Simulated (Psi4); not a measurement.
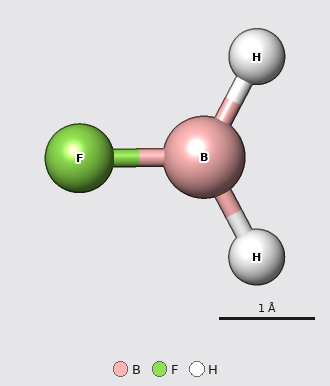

Figure 1. The structure as given in the input (ball-and-stick view, seen on its broad side). Bond lengths as drawn: B–F 1.32 Å and B–H 1.20 Å.

Single-point calculation of BH$_{2}$F

System: BH$_{2}$F.
Method: MN15/6-311+G**, RKS (Psi4 1.11).

The geometry comes from this level: PBE0-D4/def2-TZVP.

Input file (input.in)
```
memory 1600 MB

molecule {
  0 1
  B     -0.027300    -0.004000    -0.030800
  F      1.061200    -0.296700     0.649900
  H     -1.012500    -0.649100     0.186200
  H      0.034200     0.889600    -0.825600
  symmetry c1
}

set globals {
  puream true
  scf_type pk
  dft_radial_points 15
  dft_spherical_points 26
}

energy('mn15/6-311+G**')
```

Run on 1 thread of Intel Xeon @ 2.50GHz (Skylake/Cascade Lake), 16 GiB of memory available, shared host.

Command:
```bash
psi4 -i input.in -o input.out -n 1
```

Output
```
Psi4 1.11 release

   => Loading Basis Set <=

    Name: 6-311+G**
    Role: ORBITAL
    Keyword: BASIS

         ---------------------------------------------------------
                                   SCF
                              RKS Reference
                        1 Threads,   1525 MiB Core
         ---------------------------------------------------------

  ==> Geometry <==

    Molecular point group: c1
    Full point group: C1

    Geometry (in Angstrom), charge = 0, multiplicity = 1:

       Center              X                  Y                   Z               Mass
    ------------   -----------------  -----------------  -----------------  -----------------
         B           -0.616700893711     0.165828580121    -0.385652607162    11.009305360000
         F            0.471799106289    -0.126871419879     0.295047392838    18.998403162730
         H           -1.601900893711    -0.479271419879    -0.168652607162     1.007825032230
         H           -0.555200893711     1.059428580121    -1.180452607162     1.007825032230

  Running in c1 symmetry.

  Rotational constants: A =      7.45578  B =      1.07051  C =      0.93610 [cm^-1]
  Rotational constants: A = 223518.73916  B =  32093.00117  C =  28063.60596 [MHz]
  Nuclear repulsion =   27.175758468175218

  Charge       = 0
  Multiplicity = 1
  Electrons    = 16
  Nalpha       = 8
  Nbeta        = 8

  ==> Algorithm <==

  SCF Algorithm Type is PK.
  DIIS enabled.
  MOM disabled.
  Fractional occupation disabled.
  Guess Type is SAD.
  Energy threshold   = 1.00e-06
  Density threshold  = 1.00e-06
  Integral threshold = 1.00e-12

  ==> Primary Basis <==

  Basis Set: 6-311+G**
    Blend: 6-311+G**
    Number of shells: 28
    Number of basis functions: 56
    Number of Cartesian functions: 58
    Spherical Harmonics?: true
    Max angular momentum: 2

  ==> DFT Potential <==

   => LibXC <=

    Version 7.1.2

   => Composite Functional: MN15 <=

   MN15 Hybrid Meta-GGA Exchange-Correlation Functional

    Deriv               =              1
    GGA                 =           TRUE
    Meta                =           TRUE

    Exchange Hybrid     =           TRUE
    MP2 Hybrid          =          FALSE

   => Exchange Functionals <=

    1.0000   XC_HYB_MGGA_X_MN15

   => Exact (HF) Exchange <=

    0.4400               HF

   => Correlation Functionals <=

    1.0000   XC_MGGA_C_MN15

   => LibXC Density Thresholds  <==

    XC_MGGA_C_MN15:  1.00E-15
    XC_HYB_MGGA_X_MN15:  1.00E-15

   => Molecular Quadrature <=

    Radial Scheme          =       TREUTLER
    Pruning Scheme         =           NONE
    Nuclear Scheme         =       TREUTLER

    Blocking Scheme        =         OCTREE
    BS radius alpha        =              1
    Pruning alpha          =              1
    Radial Points          =             15
    Spherical Points       =             26
    Total Points           =           1541
    Total Blocks           =             25
    Max Points             =            145
    Max Functions          =             56
    Weights Tolerance      =       1.00E-15

  ==> Integral Setup <==

  Using in-core PK algorithm.
   Calculation information:
      Number of atoms:                   4
      Number of AO shells:              28
      Number of primitives:             50
      Number of atomic orbitals:        58
      Number of basis functions:        56

      Integral cutoff                 1.00e-12
      Number of threads:                 1

  Performing in-core PK
  Using 2548812 doubles for integral storage.
  We computed 82561 shell quartets total.
  Whereas there are 82621 unique shell quartets.

  ==> DiskJK: Disk-Based J/K Matrices <==

    J tasked:                  Yes
    K tasked:                  Yes
    wK tasked:                  No
    Memory [MiB]:             1138
    Schwarz Cutoff:          1E-12

  Cached 100.0% of DFT collocation blocks in 0.006 [GiB].

  Minimum eigenvalue in the overlap matrix is 1.9106437226E-03.
  Reciprocal condition number of the overlap matrix is 3.3028914576E-04.
    Using symmetric orthogonalization.

  ==> Pre-Iterations <==

  SCF Guess: Superposition of Atomic Densities via on-the-fly atomic UHF (no occupation information).

   -------------------------
    Irrep   Nso     Nmo
   -------------------------
     A         56      56
   -------------------------
    Total      56      56
   -------------------------

  ==> Iterations <==

                        Total Energy        Delta E     RMS |[F,P]|

   @RKS iter SAD:  -125.21598476982653   -1.25216e+02   0.00000e+00
   @RKS iter   1:  -125.76875404679625   -5.52769e-01   7.81712e-03 ADIIS/DIIS
   @RKS iter   2:  -125.74092423143797    2.78298e-02   1.02733e-02 ADIIS/DIIS
   @RKS iter   3:  -125.82415180404593   -8.32276e-02   9.81458e-04 ADIIS/DIIS
   @RKS iter   4:  -125.82532258949176   -1.17079e-03   1.22248e-04 ADIIS/DIIS
   @RKS iter   5:  -125.82533974433800   -1.71548e-05   2.15546e-05 DIIS
   @RKS iter   6:  -125.82534024737980   -5.03042e-07   1.59415e-06 DIIS
   @RKS iter   7:  -125.82534025046772   -3.08792e-09   2.55374e-07 DIIS
  Energy and wave function converged.

  ==> Post-Iterations <==

   Electrons on quadrature grid:
      Ntotal   =   15.9918485379 ; deviation = -8.151e-03

    Orbital Energies [Eh]
    ---------------------

    Doubly Occupied:

       1A    -24.210233     2A     -6.771195     3A     -1.268301
       4A     -0.626921     5A     -0.542940     6A     -0.526770
       7A     -0.498306     8A     -0.373628

    Virtual:

       9A     -0.025599    10A      0.064772    11A      0.069126
      12A      0.080911    13A      0.096179    14A      0.153381
      15A      0.195171    16A      0.220066    17A      0.306863
      18A      0.311880    19A      0.329171    20A      0.371249
      21A      0.413023    22A      0.437439    23A      0.460146
      24A      0.531990    25A      0.560864    26A      0.580282
      27A      0.746488    28A      0.927573    29A      1.051256
      30A      1.107299    31A      1.188565    32A      1.333673
      33A      1.336902    34A      1.352654    35A      1.577755
      36A      1.613465    37A      1.735752    38A      1.816380
      39A      1.841170    40A      1.904256    41A      1.932301
      42A      2.046876    43A      2.411036    44A      2.437552
      45A      2.608064    46A      2.646444    47A      3.780214
      48A      3.830435    49A      3.959173    50A      4.100306
      51A      4.376138    52A      6.128152    53A      6.151834
      54A      6.302542    55A     13.782499    56A     63.668755

    Final Occupation by Irrep:
              A
    DOCC [     8 ]
    NA   [     8 ]
    NB   [     8 ]

  @RKS Final Energy:  -125.82534025046772

   => Energetics <=

    Nuclear Repulsion Energy =             27.1757584681752178
    One-Electron Energy =                -227.2497923238032058
    Two-Electron Energy =                  82.9594720350596617
    DFT Exchange-Correlation Energy =      -8.7107784298993920
    Empirical Dispersion Energy =           0.0000000000000000
    VV10 Nonlocal Energy =                  0.0000000000000000
    Total Energy =                       -125.8253402504677183

Computation Completed

Properties will be evaluated at   0.000000,   0.000000,   0.000000 [a0]

Properties computed using the SCF density matrix

 Multipole Moments:

 ------------------------------------------------------------------------------------
     Multipole            Electronic (a.u.)      Nuclear  (a.u.)        Total (a.u.)
 ------------------------------------------------------------------------------------

 L = 1.  Multiply by 2.5417464519 to convert [e a0] to [Debye]
 Dipole X            :          1.6137071           -1.8791707           -0.2654636
 Dipole Y            :         -0.4341195            0.5054210            0.0713015
 Dipole Z            :          1.0093829           -1.1752995           -0.1659166
 Magnitude           :                                                    0.3210656

 ------------------------------------------------------------------------------------

	total time  =          1 seconds =       0.02 minutes

    Psi4 run time: 0:00:00.99
```

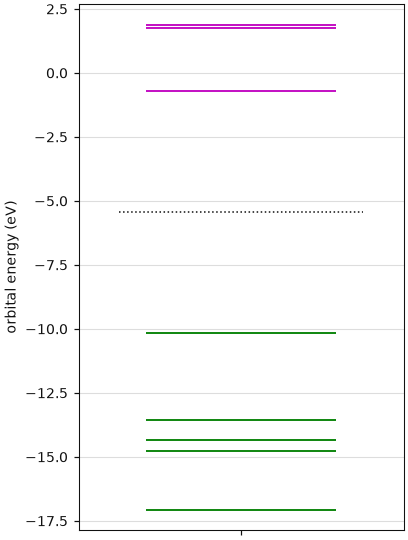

Figure 2. Orbital energies near the frontier; the dotted line parts filled from empty levels, and levels within 0.02 eV of each other stand side by side. Highest filled −10.17 eV, lowest empty −0.70 eV, 9.47 eV apart.

Summary

```json
{"quantity": "outcome", "value": "converged"}
{"quantity": "total energy", "value": "−125.825340 hartree"}
{"quantity": "basis functions", "value": "56"}
{"quantity": "HOMO", "value": "−10.17 eV"}
{"quantity": "LUMO", "value": "−0.70 eV"}
{"quantity": "dipole moment", "value": "0.82 D"}
{"quantity": "wall time", "value": "2.1 s"}
{"quantity": "peak memory", "value": "0.21 GiB"}
```

Notes

These settings are looser than, or depart from, a standard set-up, so the numbers are not reference values for this system.
